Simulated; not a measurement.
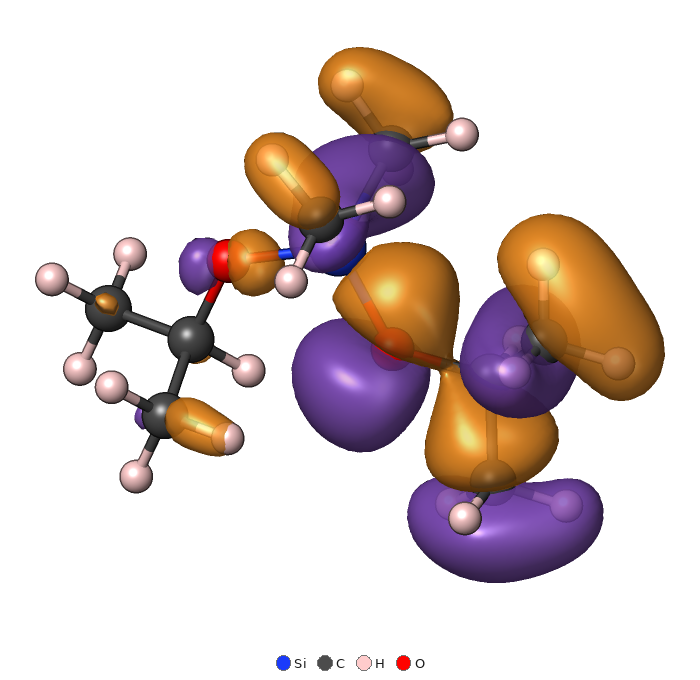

Figure. C₈H₂₀O₂Si (SiMe2(OiPr)2) (charge +1, doublet). The HOMO−1 (β) at ±0.06 Å⁻³ᐟ² (orange and purple are the two phases), seen at a tilt.

Geometry: r2SCAN-D4/def2-SVP.

Theory: UKS PBE0-D4/def2-TZVP.

Input file:

```
crystal:
  periodic: [false, false, false]
  atoms:
    - {symbol: Si, position_ang: [0.777847, -0.560402, 0.513170]}
    - {symbol: C, position_ang: [0.792558, -0.975376, 2.344460]}
    - {symbol: H, position_ang: [1.217474, -1.979145, 2.491210]}
    - {symbol: H, position_ang: [-0.235867, -0.943868, 2.734038]}
    - {symbol: H, position_ang: [1.415722, -0.225344, 2.857417]}
    - {symbol: C, position_ang: [2.473931, -0.639060, -0.289477]}
    - {symbol: H, position_ang: [2.855017, -1.666979, -0.196254]}
    - {symbol: H, position_ang: [3.139059, 0.063515, 0.235211]}
    - {symbol: H, position_ang: [2.393103, -0.360387, -1.350061]}
    - {symbol: O, position_ang: [-0.021149, 0.847065, 0.182996]}
    - {symbol: C, position_ang: [-0.052026, 2.151582, 0.794037]}
    - {symbol: C, position_ang: [-0.960497, 3.031115, -0.035826]}
    - {symbol: C, position_ang: [1.360271, 2.698974, 0.955431]}
    - {symbol: H, position_ang: [-0.495868, 2.010402, 1.803499]}
    - {symbol: H, position_ang: [-0.535578, 3.183892, -1.040761]}
    - {symbol: H, position_ang: [-1.077302, 4.013248, 0.444527]}
    - {symbol: H, position_ang: [-1.957129, 2.577499, -0.140241]}
    - {symbol: H, position_ang: [1.981478, 2.058496, 1.603043]}
    - {symbol: H, position_ang: [1.846334, 2.795808, -0.028770]}
    - {symbol: H, position_ang: [1.321476, 3.694753, 1.420715]}
    - {symbol: O, position_ang: [-0.111089, -1.794927, -0.211203]}
    - {symbol: C, position_ang: [-1.349319, -1.693256, -0.888840]}
    - {symbol: C, position_ang: [-2.037960, -3.034411, -0.885840]}
    - {symbol: C, position_ang: [-1.074107, -1.148454, -2.314587]}
    - {symbol: H, position_ang: [-1.949771, -0.904685, -0.380005]}
    - {symbol: H, position_ang: [-1.432504, -3.787851, -1.413542]}
    - {symbol: H, position_ang: [-3.012082, -2.956734, -1.390215]}
    - {symbol: H, position_ang: [-2.200240, -3.381839, 0.144985]}
    - {symbol: H, position_ang: [-0.610104, -0.153196, -2.274281]}
    - {symbol: H, position_ang: [-0.421068, -1.852140, -2.851087]}
    - {symbol: H, position_ang: [-2.040618, -1.068276, -2.833757]}
basis:
  gaussian: {orbitals: def2-TZVP, fitting: {mean_field: def2-universal-jkfit}, initial_orbitals: start.molden}
total_charge: 1
magnetization: {spin_polarized: true, initial_magnetization: 1}
hamiltonian: {xc: pbe0, dispersion: d4}
scf: {omitted_lower_state_checks: [starts]}
output: {orbitals: {seedname: orbitals}}
```

Launched as:

```sh
dft run in.yaml --threads 2 --pin off --events-out ev --progress --plain --max-ram 32768MiB --backend cuda --devices 0, --max-vram 18GiB
```

### Describe this orbital and give its energy.

It lies mainly on O10 (about 35 %), C11 (about 15 %), C12 (about 15 %), C13 (about 10 %) and Si1 (about 5 %). Its energy is −12.66 eV.

The PBE0-D4/def2-TZVP single point behind this (31 atoms in its input) took 7.5 s on one NVIDIA H100 GPU, with 2 threads of AMD EPYC 7R13. The host and GPU were shared with other jobs. The program was a development build.
